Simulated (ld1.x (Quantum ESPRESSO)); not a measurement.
**A PAW potential for Nd, from input to tests**

Task: generate the file, and judge it by its errors in other configurations, its logarithmic derivatives, its ghosts and its cutoff.

The numbers are computed with ld1.x (Quantum ESPRESSO) 7.5 (PBE, scalar-relativistic, spin-unpolarised reference atom).

## (1) Starting point

The settings as typed:

| Item | Value |
| --- | --- |
| element | neodymium (Nd, Z = 60) |
| type | PAW |
| frozen core | [Kr] 4d10 |
| valence charge | 14 |
| reference configuration | 4f4 5s2 5p6 5d0 6s1.75 6p0 (charge +0.25) |
| partial waves | 5s (bound): rcut 2.05, rcutus 2.25 bohr; 6s (bound): rcut 2.05, rcutus 2.25 bohr; 5p (bound): rcut 2.35, rcutus 2.85 bohr; 6p (bound, empty): rcut 2.35, rcutus 2.85 bohr; 5d (bound, empty): rcut 3.30, rcutus 3.70 bohr; 5d channel at 2.25 Ry: rcut 3.30, rcutus 3.70 bohr; 4f (bound): rcut 1.20, rcutus 1.45 bohr; 4f channel at 1.45 Ry: rcut 1.20, rcutus 1.45 bohr |
| local potential | all-electron potential smoothed inside 2.50 bohr (lloc = -2) |
| core correction | Bessel-smoothed model core, default radius (core density twice the valence density) |
| augmentation charge | PSQ, radius 1.35 bohr |

An earlier all-electron run gives the scale for the radii.

All-electron outer shells of the reference configuration (PBE, scalar-relativistic, ld1.x):

| shell | level (eV) | outermost node (bohr) | outermost maximum (bohr) |
| --- | --- | --- | --- |
| 4p | -227.33 | 0.32 | 0.59 |
| 4d | -118.03 | 0.29 | 0.62 |
| 5s | -41.84 | 0.72 | 1.32 |
| 5p | -23.47 | 0.77 | 1.50 |
| 6s | -4.62 | 1.77 | 3.74 |
| 5d | -3.17 | 0.88 | 2.21 |
| 4f | -3.12 | – | 0.67 |
| 6p | -2.17 | 2.13 | 4.86 |

## (2) The generation run

The input, Nd.in:

```
 &input
   title='Nd', zed=60., rel=1, dft='PBE', iswitch=3,
   config='[Xe] 4f4 5d0 6s1.75 6p0',
   nld=4, rlderiv=4.00, eminld=-5.0, emaxld=5.0, deld=0.02
 /
 &inputp
   pseudotype=3, lpaw=.true., tm=.true., lloc=-2, rcloc=2.50,
   nlcc=.true., new_core_ps=.true.,
   which_augfun='PSQ', rmatch_augfun=1.35,
   file_pseudopw='Nd.UPF', file_wfcaegen='ae.wfc', file_wfcncgen='nc.wfc', file_beta='beta', file_chi='chi', file_wfcusgen='us.wfc'
 /
8
5S  1  0   2.00   0.00  2.05  2.25  0.0
6S  2  0   1.75   0.00  2.05  2.25  0.0
5P  2  1   6.00   0.00  2.35  2.85  0.0
6P  3  1   0.00   0.00  2.35  2.85  0.0
5D  3  2   0.00   0.00  3.30  3.70  0.0
5D  3  2   0.00   2.25  3.30  3.70  0.0
4F  4  3   4.00   0.00  1.20  1.45  0.0
4F  4  3   0.00   1.45  1.20  1.45  0.0
 &test
   configts(1)='4f4 5s2 5p6 5d0 6s1.75 6p0'
 /
```

Run with:

```console
$ ld1.x < Nd.in > Nd.out
```

Output in Nd.out (without the banner and most projector matrices):

```text
     Program LD1 v.7.5
     --------------------------- All-electron run ----------------------------

     Nd
     scalar relativistic calculation

     atomic number is 60.00
     dft =PBE   lsd =0 sic =0 latt =0  beta=0.20 tr2=1.0E-14
     Exchange-correlation= PBE
                           (   1   4   3   4   0   0   0)
     mesh =1257 r(mesh) = 100.04854 a.u. xmin = -7.00 dx = 0.01250
     1 Ry =  13.60569312 eV, c = 137.03599908

     n l     nl                  e(Ry)          e(Ha)          e(eV)
     1 0     1S 1( 2.00)     -3190.2195     -1595.1097    -43405.1473
     2 0     2S 1( 2.00)      -516.0785      -258.0392     -7021.6051
     2 1     2P 1( 6.00)      -461.3300      -230.6650     -6276.7144
     3 0     3S 1( 2.00)      -112.0431       -56.0215     -1524.4236
     3 1     3P 1( 6.00)       -94.7796       -47.3898     -1289.5422
     4 0     4S 1( 2.00)       -22.3612       -11.1806      -304.2393
     4 1     4P 1( 6.00)       -16.7083        -8.3541      -227.3275
     3 2     3D 1(10.00)       -70.8409       -35.4204      -963.8389
     5 0     5S 1( 2.00)        -3.0755        -1.5377       -41.8439
     5 1     5P 1( 6.00)        -1.7250        -0.8625       -23.4693
     4 2     4D 1(10.00)        -8.6754        -4.3377      -118.0342
     4 3     4F 1( 4.00)        -0.2290        -0.1145        -3.1152
     5 2     5D 1( 0.00)        -0.2332        -0.1166        -3.1727
     6 0     6S 1( 1.75)        -0.3394        -0.1697        -4.6183
     6 1     6P 1( 0.00)        -0.1596        -0.0798        -2.1709

     final scf error:  9.9E-15 reached in  32 iterations

     Etot =  -19247.901604 Ry,   -9623.950802 Ha, -261881.042482 eV

     Ekin =   20487.052501 Ry,   10243.526251 Ha,  278740.549328 eV
     Encl =  -46743.297694 Ry,  -23371.648847 Ha, -635974.963975 eV
     Eh   =    7452.537817 Ry,    3726.268909 Ha,  101396.942526 eV
     Exc  =    -444.194229 Ry,    -222.097114 Ha,   -6043.570361 eV

     normalization and overlap integrals

     s(1S/1S) =  1.000000  <r> =   0.0236  <r2> =    0.0008  r(max) =   0.0151
     s(2S/2S) =  1.000000  <r> =   0.1010  <r2> =    0.0120  r(max) =   0.0857
     s(2P/2P) =  1.000000  <r> =   0.0888  <r2> =    0.0096  r(max) =   0.0693
     s(3S/3S) =  1.000000  <r> =   0.2663  <r2> =    0.0810  r(max) =   0.2449
     s(3P/3P) =  1.000000  <r> =   0.2645  <r2> =    0.0811  r(max) =   0.2389
     s(4S/4S) =  1.000000  <r> =   0.6073  <r2> =    0.4161  r(max) =   0.5659
     s(4P/4P) =  1.000000  <r> =   0.6431  <r2> =    0.4703  r(max) =   0.5875
     s(3D/3D) =  1.000000  <r> =   0.2417  <r2> =    0.0688  r(max) =   0.1956
     s(5S/5S) =  1.000000  <r> =   1.4730  <r2> =    2.4408  r(max) =   1.3240
     s(5P/5P) =  1.000000  <r> =   1.7282  <r2> =    3.3957  r(max) =   1.5003
     s(4D/4D) =  1.000000  <r> =   0.7071  <r2> =    0.5802  r(max) =   0.6176
     s(4F/4F) =  1.000000  <r> =   1.1236  <r2> =    1.8045  r(max) =   0.6657
     s(5D/5D) =  1.000000  <r> =   3.1756  <r2> =   12.3792  r(max) =   2.2104
     s(6S/6S) =  1.000000  <r> =   4.3175  <r2> =   21.0754  r(max) =   3.7365
     s(6P/6P) =  1.000000  <r> =   5.7737  <r2> =   37.9065  r(max) =   4.8581

     ------------------------ End of All-electron run ------------------------

     --------------------- Generating PAW atomic setup --------------------

      Generating local potential from pseudized AE potential:
      Matching radius rcloc =   2.5000
      Enforcing V''(0)=0 (lloc=-2)

      Local pseudo, rcloc= 2.474 Estimated cut-off energy=     5.30 Ry

      Computing core charge for nlcc:

       r > 0.99 : true rho core
      Core charge pseudized with two Bessel functions
      Integrated core pseudo-charge :  23.52
      Wfc-us  5S rcutus= 2.238  Estimated cut-off energy=    10.86 Ry
      Wfc-us  6S rcutus= 2.238  Estimated cut-off energy=    21.53 Ry
      Wfc-us  5P rcutus= 2.874  Estimated cut-off energy=    10.44 Ry
      Wfc-us  6P rcutus= 2.874  Estimated cut-off energy=    19.45 Ry
      Wfc-us  5D rcutus= 3.690  Estimated cut-off energy=     8.46 Ry
      Wfc-us  5D rcutus= 3.690  Estimated cut-off energy=     9.47 Ry
      Wfc-us  4F rcutus= 1.463  Estimated cut-off energy=    73.61 Ry
      Wfc-us  4F rcutus= 1.463  Estimated cut-off energy=   114.43 Ry

     Required augmentation: PSQ   radius:    1.350000

     Q pseudized with Bessel functions
     Expected ecutrho=     335.2297 due to l1=  3   l2=  3

     Estimated PAW energy = -536.889107 Ryd

     The PAW screened D coefficients
     0.69512     0.39317     0.00000     0.00000     0.00000     0.00000
     0.00000     0.00000
     0.39317     0.10031     0.00000     0.00000     0.00000     0.00000
     0.00000     0.00000
     0.00000     0.00000    -0.93401     0.00307     0.00000     0.00000
     0.00000     0.00000
     0.00000     0.00000     0.00307    -0.18074     0.00000     0.00000
     0.00000     0.00000
     0.00000     0.00000     0.00000     0.00000    -0.14485     0.02007
     0.00000     0.00000
     0.00000     0.00000     0.00000     0.00000     0.02007     0.31903
     0.00000     0.00000
     0.00000     0.00000     0.00000     0.00000     0.00000     0.00000
    -4.18246    -2.48473
     0.00000     0.00000     0.00000     0.00000     0.00000     0.00000
    -2.48473    -2.29210

     The PAW descreened D coefficients (US)
    -2.07382    -0.82343     0.00000     0.00000     0.00000     0.00000
     0.00000     0.00000
    -0.82343    -0.43278     0.00000     0.00000     0.00000     0.00000
     0.00000     0.00000
     0.00000     0.00000    -0.25156    -0.55458     0.00000     0.00000
     0.00000     0.00000
     0.00000     0.00000    -0.55458    -0.79319     0.00000     0.00000
     0.00000     0.00000
     0.00000     0.00000     0.00000     0.00000     0.45581     0.69220
     0.00000     0.00000
     0.00000     0.00000     0.00000     0.00000     0.69220     0.64248
     0.00000     0.00000
     0.00000     0.00000     0.00000     0.00000     0.00000     0.00000
    -2.42761    -1.46751
     0.00000     0.00000     0.00000     0.00000     0.00000     0.00000
    -1.46751    -1.71829

     ------------------- End of pseudopotential generation -------------------

     [... the all-electron block is printed once more ...]


     Computing logarithmic derivative in   4.00252
     Computing logarithmic derivative in   4.00252
     Computing the partial wave expansion
     R is outside the sphere for l=    0 j= 0.00
     R is outside the sphere for l=    0 j= 0.00
     R is outside the sphere for l=    1 j= 0.00
     R is outside the sphere for l=    1 j= 0.00
     R is outside the sphere for l=    2 j= 0.00
     R is outside the sphere for l=    2 j= 0.00
     R is outside the sphere for l=    3 j= 0.00
     R is outside the sphere for l=    3 j= 0.00

     ---------------------- Testing the pseudopotential ----------------------

     Nd
     scalar relativistic calculation

     atomic number is 60.00   valence charge is 14.00
     dft = SLA  PW   PBX  PBC   lsd =0 sic =0 latt =0  beta=0.20 tr2=1.0E-14
     mesh =1257 r(mesh) = 100.04854 xmin = -7.00 dx = 0.01250

     n l     nl             e AE (Ry)        e PS (Ry)    De AE-PS (Ry)
     4 3     4F   1( 4.00)       -0.22896       -0.22899        0.00003
     1 0     5S   1( 2.00)       -3.07547       -3.07550        0.00003
     2 1     5P   1( 6.00)       -1.72496       -1.72499        0.00003
     3 2     5D   1( 0.00)       -0.23319       -0.23321        0.00002
     2 0     6S   1( 1.75)       -0.33944       -0.33945        0.00001
     3 1     6P   1( 0.00)       -0.15956       -0.15957        0.00001

     eps = 2.5E-15  iter =  6

     Etot =  -19247.901604 Ry,   -9623.950802 Ha, -261881.042482 eV
     Etotps =  -536.889109 Ry,    -268.444555 Ha,   -7304.748459 eV

     Ekin =     221.054807 Ry,     110.527403 Ha,    3007.603864 eV
     Encl =    -413.628493 Ry,    -206.814247 Ha,   -5627.702346 eV
     Ehrt =      99.878795 Ry,      49.939397 Ha,    1358.920228 eV
     Ecxc =    -444.194217 Ry,    -222.097109 Ha,   -6043.570205 eV
     (Ecc =     -73.655937 Ry,     -36.827969 Ha,   -1002.140078 eV)

     ---------------------- End of pseudopotential test ----------------------
```

It took 4 s on 1 thread, shared host. (Generation and the later configuration tests together.)

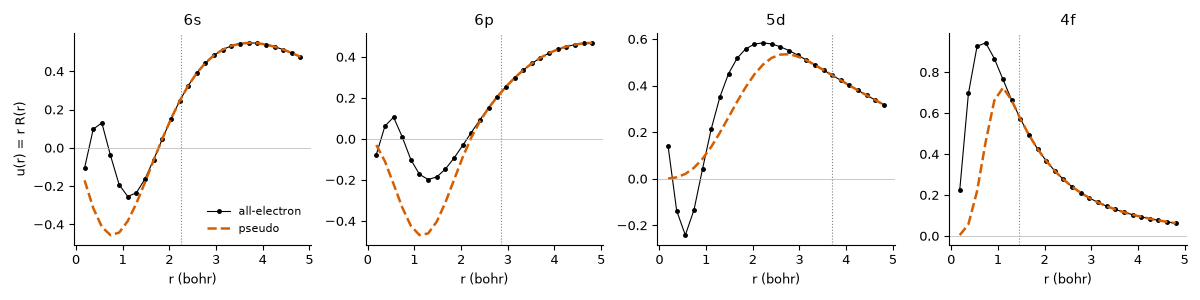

All-electron and pseudo partial waves (6s, 6p, 5d, 4f), with the matching radii dotted. The curves join 26 sampled radii, too few to resolve the innermost nodes.

## (3) Transferability test

The input, Nd.test.in:

```
 &input
   title='Nd', zed=60., rel=1, dft='PBE', iswitch=2,
   config='[Xe] 4f4 5d0 6s1.75 6p0'
 /
 &test
   file_pseudo='Nd.UPF', nconf=8,
   configts(1)='4f4 5s2 5p6 5d0 6s1.75 6p0',
   configts(2)='4f4 5s2 5p6 5d0 6s2 6p0',
   configts(3)='4f4 5s2 5p6 5d0 6s1 6p0',
   configts(4)='4f4 5s2 5p6 5d0 6s0 6p0',
   configts(5)='4f3 5s2 5p6 5d1 6s2 6p0',
   configts(6)='4f4 5s2 5p5 5d0 6s2 6p0',
   configts(7)='4f2 5s2 5p6 5d0 6s0 6p0',
   configts(8)='4f4 5s2 5p6 5d0 6s0 6p1'
 /
```

Run with:

```console
$ ld1.x < Nd.test.in > Nd.test.out
```

Nd.test.out, the pseudopotential blocks:

```text
     ---------------------- Testing the pseudopotential ----------------------

     Nd
     scalar relativistic calculation

     atomic number is 60.00   valence charge is 14.00
     dft =SLA  PW   PBX  PBC   lsd =0 sic =0 latt =0  beta=0.20 tr2=1.0E-14
     mesh =1257 r(mesh) = 100.04854 xmin = -7.00 dx = 0.01250

     n l     nl             e AE (Ry)        e PS (Ry)    De AE-PS (Ry)
     4 3     4F   1( 4.00)       -0.22896       -0.22899        0.00003
     1 0     5S   1( 2.00)       -3.07547       -3.07550        0.00003
     2 1     5P   1( 6.00)       -1.72496       -1.72499        0.00003
     3 2     5D   1( 0.00)       -0.23319       -0.23321        0.00002
     2 0     6S   1( 1.75)       -0.33944       -0.33945        0.00001
     3 1     6P   1( 0.00)       -0.15956       -0.15957        0.00001

     eps = 2.5E-15  iter =  6

     Etot =  -19247.901601 Ry,   -9623.950800 Ha, -261881.042444 eV
     Etotps =  -536.889109 Ry,    -268.444555 Ha,   -7304.748459 eV

     Ekin =     221.054807 Ry,     110.527403 Ha,    3007.603865 eV
     Encl =    -413.628493 Ry,    -206.814247 Ha,   -5627.702346 eV
     Ehrt =      99.878795 Ry,      49.939397 Ha,    1358.920228 eV
     Ecxc =    -444.194217 Ry,    -222.097109 Ha,   -6043.570205 eV
     (Ecc =     -73.655937 Ry,     -36.827969 Ha,   -1002.140078 eV)

     ---------------------- End of pseudopotential test ----------------------

     ---------------------- Testing the pseudopotential ----------------------

     Nd
     scalar relativistic calculation

     atomic number is 60.00   valence charge is 14.00
     dft =SLA  PW   PBX  PBC   lsd =0 sic =0 latt =0  beta=0.20 tr2=1.0E-14
     mesh =1257 r(mesh) = 100.04854 xmin = -7.00 dx = 0.01250

     n l     nl             e AE (Ry)        e PS (Ry)    De AE-PS (Ry)
     4 3     4F   1( 4.00)       -0.12871       -0.12889        0.00018
     1 0     5S   1( 2.00)       -2.97396       -2.97403        0.00007
     2 1     5P   1( 6.00)       -1.62347       -1.62353        0.00006
     3 2     5D   1( 0.00)       -0.14092       -0.14093        0.00001
     2 0     6S   1( 2.00)       -0.25737       -0.25740        0.00003
     3 1     6P   1( 0.00)       -0.09054       -0.09057        0.00003

     eps = 8.2E-15  iter = 13

     Etot =  -19247.976098 Ry,   -9623.988049 Ha, -261882.056035 eV
     Etotps =  -536.963646 Ry,    -268.481823 Ha,   -7305.762581 eV
     dEtot_ae =      -0.074497 Ry
     dEtot_ps =      -0.074537 Ry,   Delta E=       0.000039 Ry

     Ekin =     221.087769 Ry,     110.543885 Ha,    3008.052339 eV
     Encl =    -415.061427 Ry,    -207.530713 Ha,   -5647.198397 eV
     Ehrt =     101.265575 Ry,      50.632788 Ha,    1377.788340 eV
     Ecxc =    -444.255563 Ry,    -222.127782 Ha,   -6044.404862 eV
     (Ecc =     -73.655937 Ry,     -36.827969 Ha,   -1002.140078 eV)

     ---------------------- End of pseudopotential test ----------------------

     ---------------------- Testing the pseudopotential ----------------------

     Nd
     scalar relativistic calculation

     atomic number is 60.00   valence charge is 14.00
     dft =SLA  PW   PBX  PBC   lsd =0 sic =0 latt =0  beta=0.20 tr2=1.0E-14
     mesh =1257 r(mesh) = 100.04854 xmin = -7.00 dx = 0.01250

     n l     nl             e AE (Ry)        e PS (Ry)    De AE-PS (Ry)
     4 3     4F   1( 4.00)       -0.56207       -0.56171       -0.00036
     1 0     5S   1( 2.00)       -3.41257       -3.41256       -0.00002
     2 1     5P   1( 6.00)       -2.06109       -2.06111        0.00001
     3 2     5D   1( 0.00)       -0.53759       -0.53772        0.00013
     2 0     6S   1( 1.00)       -0.60255       -0.60256        0.00001
     3 1     6P   1( 0.00)       -0.38499       -0.38500        0.00001

     eps = 2.4E-16  iter =  9

     Etot =  -19247.549946 Ry,   -9623.774973 Ha, -261876.257938 eV
     Etotps =  -536.537309 Ry,    -268.268655 Ha,   -7299.961978 eV
     dEtot_ae =       0.351655 Ry
     dEtot_ps =       0.351800 Ry,   Delta E=      -0.000145 Ry

     Ekin =     220.825790 Ry,     110.412895 Ha,    3004.487939 eV
     Encl =    -408.795417 Ry,    -204.397709 Ha,   -5561.944996 eV
     Ehrt =      95.430660 Ry,      47.715330 Ha,    1298.400274 eV
     Ecxc =    -443.998342 Ry,    -221.999171 Ha,   -6040.905194 eV
     (Ecc =     -73.655937 Ry,     -36.827969 Ha,   -1002.140078 eV)

     ---------------------- End of pseudopotential test ----------------------

     ---------------------- Testing the pseudopotential ----------------------

     Nd
     scalar relativistic calculation

     atomic number is 60.00   valence charge is 14.00
     dft =SLA  PW   PBX  PBC   lsd =0 sic =0 latt =0  beta=0.20 tr2=1.0E-14
     mesh =1257 r(mesh) = 100.04854 xmin = -7.00 dx = 0.01250

     n l     nl             e AE (Ry)        e PS (Ry)    De AE-PS (Ry)
     4 3     4F   1( 4.00)       -1.07123       -1.07038       -0.00085
     1 0     5S   1( 2.00)       -3.92700       -3.92697       -0.00004
     2 1     5P   1( 6.00)       -2.57111       -2.57114        0.00003
     3 2     5D   1( 0.00)       -0.99726       -0.99773        0.00047
     2 0     6S   1( 0.00)       -0.98448       -0.98453        0.00005
     3 1     6P   1( 0.00)       -0.70745       -0.70760        0.00016

     eps = 4.4E-15  iter = 12

     Etot =  -19246.757139 Ry,   -9623.378569 Ha, -261865.471244 eV
     Etotps =  -535.744227 Ry,    -267.872114 Ha,   -7289.171547 eV
     dEtot_ae =       1.144462 Ry
     dEtot_ps =       1.144882 Ry,   Delta E=      -0.000420 Ry

     Ekin =     220.185766 Ry,     110.092883 Ha,    2995.779961 eV
     Encl =    -401.237815 Ry,    -200.618908 Ha,   -5459.118587 eV
     Ehrt =      89.034891 Ry,      44.517445 Ha,    1211.381399 eV
     Ecxc =    -443.727068 Ry,    -221.863534 Ha,   -6037.214320 eV
     (Ecc =     -73.655937 Ry,     -36.827969 Ha,   -1002.140078 eV)

     ---------------------- End of pseudopotential test ----------------------
```

4 tests gave no usable energy difference (4f3 5s2 5p6 5d1 6s2 6p0; 4f4 5s2 5p5 5d0 6s2 6p0; 4f2 5s2 5p6 5d0 6s0 6p0; 4f4 5s2 5p6 5d0 6s0 6p1); the test run stopped with "negative rho".

The tests as a table, with energies relative to 4f4 5s2 5p6 5d0 6s1.75 6p0.

| valence configuration | charge | ΔE all-electron (eV) | error AE − PS (meV) |
| --- | --- | --- | --- |
| 4f4 5s2 5p6 5d0 6s2 6p0 | 0 | -1.014 | +0.5 |
| 4f4 5s2 5p6 5d0 6s1 6p0 | +1 | 4.785 | -2.0 |
| 4f4 5s2 5p6 5d0 6s0 6p0 | +2 | 15.571 | -5.7 |

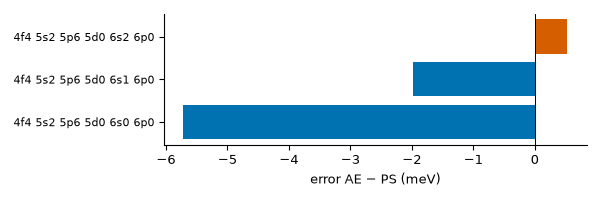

Error of the potential in each test configuration.

## (4) Logarithmic derivatives

Taken from the files of the generation run. The phase is arctan(r·u′/u) with u = r·R, unwrapped, with energies in Ry. A pole is an energy at which the radial function vanishes at the test radius. The pseudo phase is shifted by a multiple of π to meet the all-electron one at the reference energy. Levels narrower than the energy grid can be missing from the poles. The last column is the largest difference on the grid between −1 and +1 Ry.

| channel | radius (bohr) | reference (Ry) | poles AE | poles PS | window around the reference with phases within 0.05 rad (Ry) | largest difference near zero (rad) |
| --- | --- | --- | --- | --- | --- | --- |
| s | 4.00 | -0.34 | -3.07, 0.60, 4.56 | -3.07, 0.60, 4.43 | below 2.2 | 0.000 |
| p | 4.00 | -0.16 | -1.70, 1.33 | -1.70, 1.30, 4.70 | below 2.4 | 0.003 |
| d | 4.00 | -0.23 | 0.03, 2.73 | 0.03, 2.73 | below 4.5 | 0.008 |
| f | 4.00 | -0.23 | -0.21, 1.78, 4.86 | -0.21, 1.78, 4.94 | below 3.0 | 0.001 |

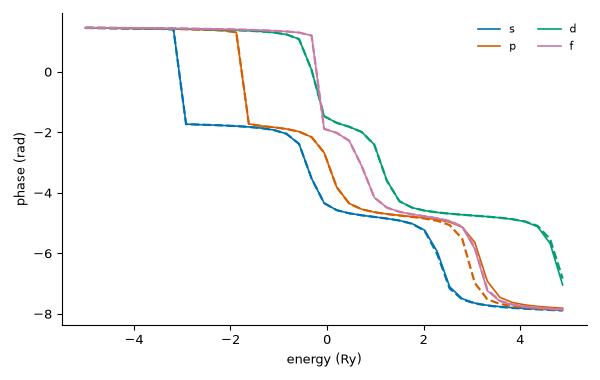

All-electron (solid) and pseudo (dashed) phases against energy.

## (5) Cutoff and ghost test in a Bessel basis

This step uses the generator's waves and projectors in a separate script. Basis: spherical Bessel functions vanishing at 20 bohr, q² up to the cutoff; potential fixed at the reference.

All-electron valence levels (Ry): 5s -3.0755, 6s -0.3394, 5p -1.7250, 6p -0.1596, 5d -0.2332, 4f -0.2290. The lowest levels of each channel (Ry) by cutoff; the last column sums, over occupied levels, occupation times the distance from the level at 400 Ry. A positive value at high cutoff is not a bound level.

```
cutoff (Ry)     s #1     s #2     p #1     p #2     d #1     f #1  Σ f·Δε (mRy)
          8  -3.0679  -0.3330  -1.7218  -0.1427  -0.2331   0.0500        1161.4
         15  -3.0752  -0.3387  -1.7248  -0.1590  -0.2332   0.0499        1117.9
         21  -3.0754  -0.3394  -1.7249  -0.1594  -0.2332   0.0496        1114.9
         35  -3.0755  -0.3394  -1.7250  -0.1595  -0.2332  -0.0740         620.1
         50  -3.0755  -0.3395  -1.7250  -0.1596  -0.2332  -0.2099          76.4
         70  -3.0755  -0.3395  -1.7250  -0.1596  -0.2332  -0.2278           4.9
         90  -3.0755  -0.3395  -1.7250  -0.1596  -0.2332  -0.2284           2.3
        100  -3.0755  -0.3395  -1.7250  -0.1596  -0.2332  -0.2288           0.8
        120  -3.0755  -0.3395  -1.7250  -0.1596  -0.2332  -0.2289           0.5
        400  -3.0755  -0.3395  -1.7250  -0.1596  -0.2332  -0.2290           0.0
```

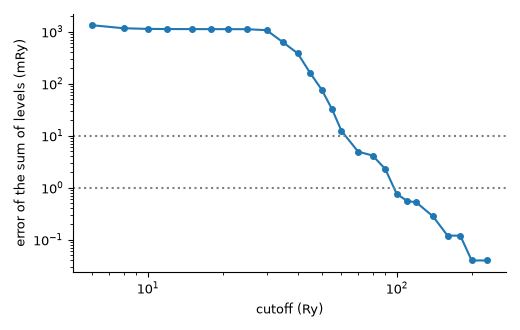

Occupation-weighted error of the valence levels against the cutoff; the dotted lines mark 10 and 1 mRy.

The sum stays within 10 mRy from 70 Ry and within 1 mRy from 100 Ry. The sum leaves out empty levels, which can need more. Ghost test: no level below the all-electron spectrum of its channel (s, p, d, f tested).

## (6) What came out

```
                                                quantity                                                     value
               cutoffs for 10 and 1 mRy, occupied levels                                          70 Ry and 100 Ry
                                            bound ghosts                                                none found
                            largest test error (AE − PS)  -5.7 meV, for 4f4 5s2 5p6 5d0 6s0 6p0 (4 tests unsolved)
largest phase difference near zero energy, channels read                                                 0.008 rad
         lowest eigenvalue of the overlap (Bessel basis)                                                 0.089 (p)
               density cutoff estimated by the generator                                                    335 Ry
```

In words: The worst unpolarised test, 4f4 5s2 5p6 5d0 6s0 6p0, is off by 5.7 meV on 15.6 eV; by total energies transferability rates as good where solved. The test run broke off, so later configurations gave nothing; the verdict rests on few tests. By its cutoff, 70 Ry for the looser tolerance, it is of middling hardness. The slowest occupied level is 4f: taken alone it needs 90 Ry to come within 1 mRy, against 15 Ry for 6s. The Bessel-basis test finds no level below the valence levels. Near zero energy the phases of the channels with partial waves agree within 0.008 rad.
